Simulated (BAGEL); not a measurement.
**HF/3-21G (density fitting with qzvpp-jkfit) run of CS2 (carbon disulfide)**

Aim: the electronic atomisation energy of CS2 (carbon disulfide) at HF/3-21G (density fitting with qzvpp-jkfit), from 3 runs. 

Program for the calculation: BAGEL 1.2.2.

9 further runs of the same task are left out: 9 set aside as unsound or not needed.

## (1) Starting point

CS2: 3 atoms, total charge 0, spin state singlet. As SMILES, `S=C=S`. The shape is that of a PBE0-D4/def2-TZVP optimisation.

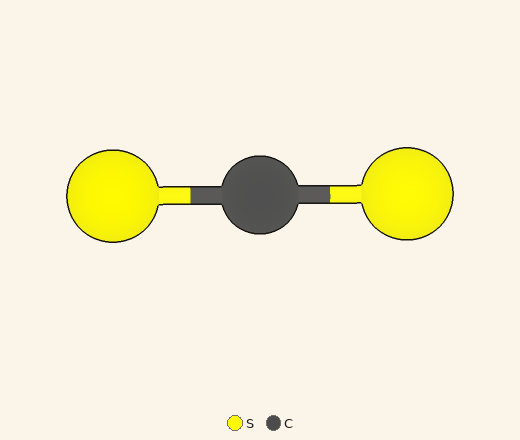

Viewed from a chosen angle; sulfur yellow, carbon dark grey.

## (2) A single-point energy at HF/3-21G (density fitting with qzvpp-jkfit)

Contents of calc.json:

```json
{ "bagel": [

{
  "title": "molecule",
  "basis": "3-21g",
  "df_basis": "qzvpp-jkfit",
  "angstrom": true,
  "geometry": [
    { "atom": "S", "xyz": [       1.357000,      -0.156000,       0.729100 ] },
    { "atom": "C", "xyz": [       0.000000,       0.000000,       0.000000 ] },
    { "atom": "S", "xyz": [      -1.357000,       0.156000,      -0.729100 ] }
  ]
},

{
  "title": "hf"
},

{
  "title": "print",
  "file": "orbitals.molden",
  "orbitals": true
}

]}
```

Command:

```sh
$ BAGEL_NUM_THREADS=1 BAGEL calc.json > calc.out
```

Output:

```text
* using 1 threads per process

  ===============================================================
  ===============================================================

  *** Geometry ***

  { "atom" : "S", "xyz" : [      2.564358,     -0.294797,      1.377799 ] },
  { "atom" : "C", "xyz" : [      0.000000,      0.000000,      0.000000 ] },
  { "atom" : "S", "xyz" : [     -2.564358,      0.294797,     -1.377799 ] },

  Number of auxiliary basis functions:      331

  Since a DF basis is specified, we compute 2- and 3-index integrals:
    o Being stored without compression. Storage requirement is 0.003 GB

  Number of basis functions:       35
  Number of electrons      :       38

    * METHOD: MOLECULE                             0.06

  *** RHF ***

  === Nuclear Repulsion ===
   109.3662733863

      * DIIS with orbital gradients will be used.

  === RHF iteration (3-21g) ===
      0       -828.71654964          0.01562040           0.01
      1       -828.73742890          0.01299153           0.01
      2       -828.75446186          0.00130894           0.01
      3       -828.75501172          0.00018353           0.01
      4       -828.75501899          0.00005086           0.01
      5       -828.75501981          0.00001260           0.01
      6       -828.75501986          0.00000137           0.01
      7       -828.75501987          0.00000026           0.01
      8       -828.75501987          0.00000002           0.01
      9       -828.75501987          0.00000001           0.01
    * SCF iteration converged.

    * Permanent dipole moment:
           (    0.000000,    -0.000000,     0.000000) a.u.

    * METHOD: HF                                   0.19

    * METHOD: PRINT                                0.00

  ===============================================================
```

Wall time 0.54 s (1 thread of Intel Xeon Platinum 8488C (Sapphire Rapids), shared host).

## (3) The C atom at the same level

Contents of job.json:

```json
{ "bagel" : [

{
  "title" : "molecule",
  "basis" : "3-21g",
  "df_basis" : "qzvpp-jkfit",
  "angstrom" : "true",
  "geometry" : [
    { "atom" : "C", "xyz" : [       0.000000,       0.000000,       0.000000 ] }
  ]
},

{
  "title" : "uhf",
  "nopen" : 2
},

{
  "title" : "print",
  "file" : "orbitals.molden",
  "orbitals" : "true"
}

]}
```

Command:

```sh
$ BAGEL_NUM_THREADS=1 BAGEL job.json > job.out
```

Output:

```text
* using 1 threads per process

  ===============================================================
  ===============================================================

  *** Geometry ***

  { "atom" : "C", "xyz" : [      0.000000,      0.000000,      0.000000 ] },

  Number of auxiliary basis functions:       75

  Since a DF basis is specified, we compute 2- and 3-index integrals:
    o Being stored without compression. Storage requirement is 0.000 GB

  Number of basis functions:        9
  Number of electrons      :        6

    * METHOD: MOLECULE                             0.01

  *** Open-shell HF ***

  === Nuclear Repulsion ===
     0.0000000000

      * DIIS with orbital gradients will be used.

  === UHF iteration (3-21g) ===
      0        -37.46717714          0.03032825           0.00
      1        -37.47958348          0.00946890           0.00
      2        -37.48086500          0.00334463           0.00
      3        -37.48107915          0.00007418           0.00
      4        -37.48108020          0.00001671           0.00
      5        -37.48108026          0.00000119           0.00
      6        -37.48108026          0.00000001           0.00
      7        -37.48108026          0.00000002           0.00
      8        -37.48108026          0.00000000           0.00
    * SCF iteration converged.

    * S^2 (UHF) is 2.0010

    * Permanent dipole moment:
           (    0.000000,     0.000000,    -0.000000) a.u.

    * METHOD: UHF                                  0.02

    * METHOD: PRINT                                0.00

  ===============================================================
```

Wall time 0.28 s (1 thread of Intel Xeon Platinum 8488C (Sapphire Rapids), shared host).

## (4) The S atom at the same level

job.json: that of step 3 with these lines changed.

```diff
@@ -8,6 +8,5 @@
   "geometry" : [
-    { "atom" : "C", "xyz" : [       0.000000,       0.000000,       0.000000 ] }
+    { "atom" : "S", "xyz" : [    0.000000,    0.000000,    0.000000 ] }
   ]
 },
-
 {
@@ -16,3 +15,2 @@
 },
-
 {
```

Run the same way, it converges to -395.55134 Eh (log not shown).

## (5) Summary of results

Level: HF/3-21G (density fitting with qzvpp-jkfit).

```
                     quantity          value
       molecule: total energy  -828.75502 Eh
      molecule: dipole moment         0.00 D
        molecule: HOMO energy      -10.22 eV
        molecule: LUMO energy        1.44 eV
      molecule: HOMO–LUMO gap       11.66 eV
         C atom: total energy   -37.48108 Eh
        C atom: dipole moment         0.00 D
                 C atom: ⟨S²⟩          2.001
         S atom: total energy  -395.55134 Eh
        S atom: dipole moment         0.00 D
                 S atom: ⟨S²⟩          2.001
electronic atomisation energy       4.660 eV
```

In words: Taking the molecule apart into free atoms costs 4.66 eV (107 kcal/mol), before zero-point energy and without spin-orbit coupling. Hartree–Fock lacks the correlation of the bonding pairs, which as a rule makes this value much too low; in minimal bases other errors can mask that. The basis has no polarisation functions, which makes bonds too weak.
